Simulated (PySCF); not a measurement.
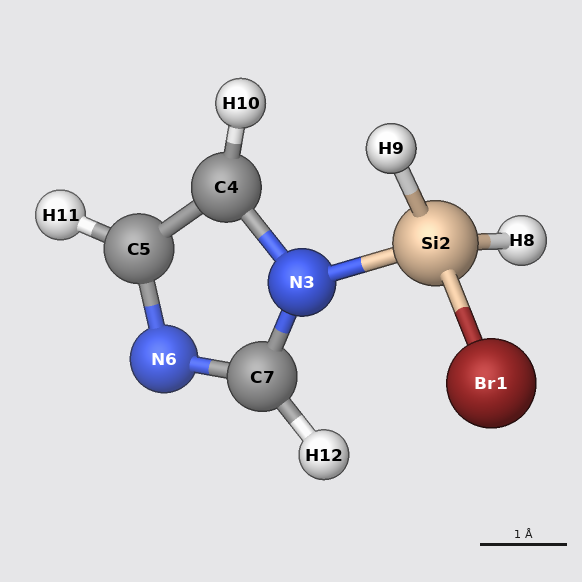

The view is orthographic, and the bar gives the scale. Geometry: a frame of a GFN2-xTB molecular-dynamics simulation, not a minimum.

Give an XYZ file in the frame of the picture: x to the right, y up, z towards the viewer, origin at the mean of the atomic positions.

```xyz
12
C3H5BrN2Si
Br   2.29  -1.33   1.99
Si   1.63   0.32   0.70
N    0.06  -0.14   0.04
C   -0.82   0.97  -0.21
C   -1.85   0.25  -0.83
N   -1.56  -1.04  -1.05
C   -0.40  -1.25  -0.47
H    2.64   0.35  -0.33
H    1.11   1.43   1.56
H   -0.66   1.96   0.19
H   -2.77   0.65  -1.19
H    0.32  -2.17  -0.40
```

Cost: the PBE0/pcSseg-1 NMR shielding run behind this (12 atoms in its input) took 58 s of wall time on one thread (processor not recorded).
